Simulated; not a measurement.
**CH₅AlN₂ (SMILES N=[CH][AlH][NH2]): density, localisation and related maps**

The calculation's input:

```
crystal:
  periodic: [false, false, false]
  atoms:
    - {symbol: N, position_ang: [0.065900, 1.751160, -1.502672]}
    - {symbol: C, position_ang: [-0.423291, 1.056278, -0.549672]}
    - {symbol: Al, position_ang: [0.642699, -0.526166, -0.041894]}
    - {symbol: N, position_ang: [0.029084, -1.553544, 1.260355]}
    - {symbol: H, position_ang: [-0.519262, 2.560307, -1.733335]}
    - {symbol: H, position_ang: [-1.374257, 1.353008, -0.073579]}
    - {symbol: H, position_ang: [2.002899, -0.901406, -0.747336]}
    - {symbol: H, position_ang: [0.489825, -2.383360, 1.598240]}
    - {symbol: H, position_ang: [-0.824897, -1.402577, 1.772691]}
basis:
  gaussian: {orbitals: def2-TZVPP}
hamiltonian: {xc: pbe0, dispersion: d4}
output: {orbitals: {seedname: orbitals}}
```

Run with:

```sh
dft run in.yaml --threads 2 --pin off --events-out ev --progress --plain --max-ram 4352MiB
```

Geometry: PBE0-D4/def2-TZVP.

All numbers below come from RKS PBE0-D4/def2-TZVPP.

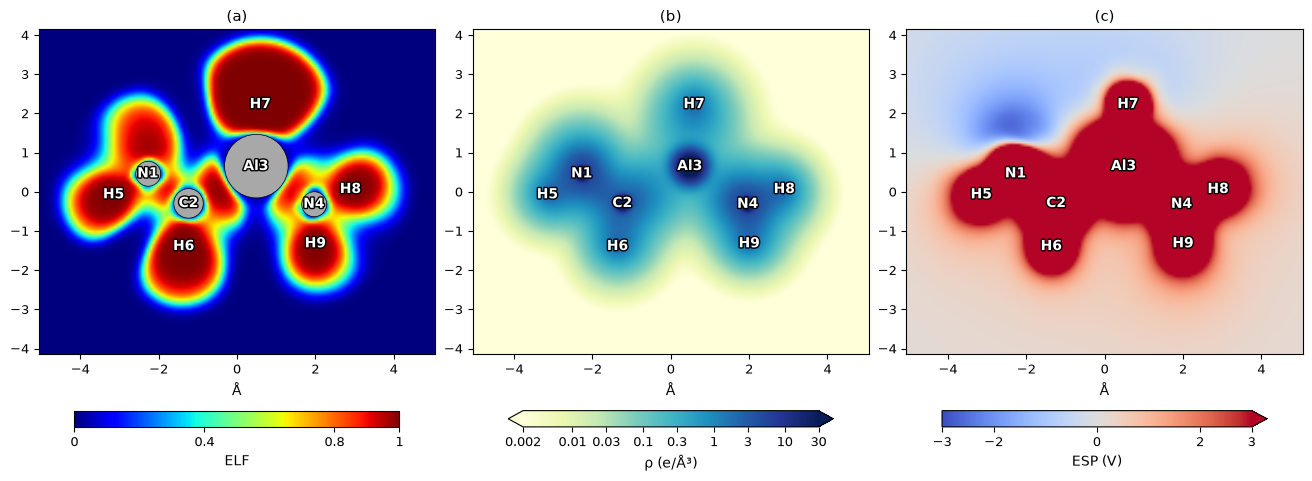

Figure 1. (a) ELF; (b) total electron density; (c) electrostatic potential on the molecular plane. Grey discs cover the atomic cores in the ELF map.

Interpret the plot.

Atoms in the plane: N, C, Al and H. C–N (1.28 Å): ρ at the midpoint is about 2.8 e/Å³; the ELF peaks at about 0.90 between the atoms (a covalent bond). Al–N (1.77 Å): the density is about 0.86 e/Å³ at the midpoint; the ELF peaks at about 0.90 in the valence shell of N, 0.7 Å from its nucleus, and is about 0.65 at the midpoint. C–Al (1.97 Å): ρ is about 0.72 e/Å³ halfway; the ELF peaks at about 1 between the atoms, as expected for a shared but strongly polarised pair. N–H (1.01 Å): the density is about 2.9 e/Å³ at the midpoint; the ELF climbs to about 1 towards the hydrogen, as it does in any bond to H: a covalent bond by its length. C–H (1.10 Å): ρ at the midpoint is about 2 e/Å³; the ELF climbs to about 1 towards the hydrogen: an ordinary covalent bond to hydrogen. The ELF also peaks beside N1, away from the bonds: lone-pair regions. In this plane, outside the dense part of the molecule, the potential is most negative (−2.6 V) near N1.

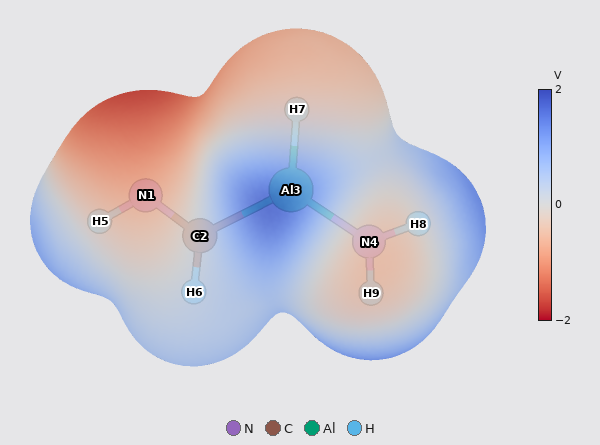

Figure 2. The molecular electrostatic potential painted on the density surface at 0.001 e/bohr³, seen at a tilt; the colour scale runs from red (negative) to blue (positive).

Which sites attract a positive test charge, and which a negative one?

A positive charge is drawn to the negative regions and a negative charge to the positive ones. The most negative region (about −1.6 V, or −37 kcal/mol for a unit charge) lies over N1, the most positive (about +1.7 V, or +39 kcal/mol for a unit charge) over Al3. N1 is a likely acceptor of a hydrogen bond.

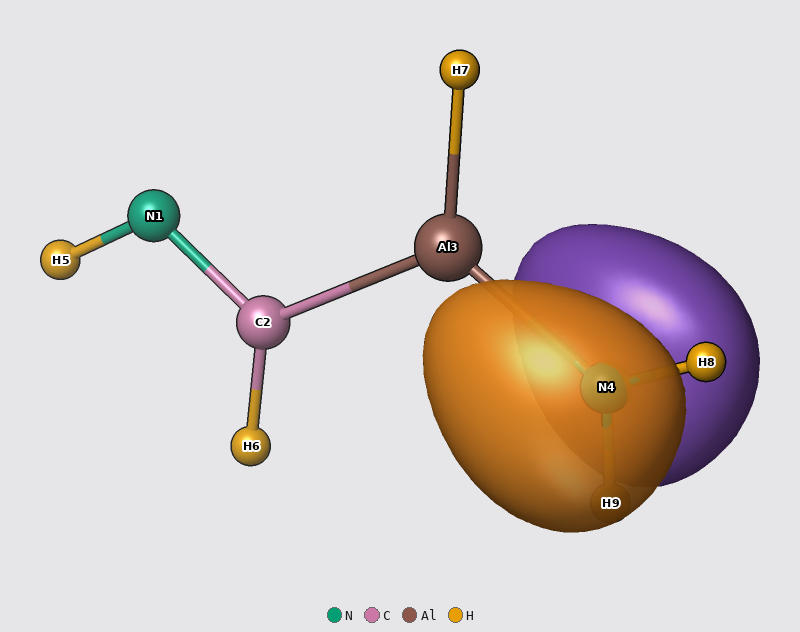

Figure 3. The HOMO−1 at ±0.15 Å⁻³ᐟ² (orange and purple are the two phases), seen at a tilt.

Where does this orbital lie, and at what energy?

Its weight (Hirshfeld) is mainly on N4 (about 70 %); it changes sign across the molecular plane (π type). Its energy is −7.58 eV.

The PBE0-D4/def2-TZVPP single point behind this (9 atoms in its input) took 2.1 s of wall time on 2 threads of Arm Neoverse V2. The host was shared, and the program was a development build.
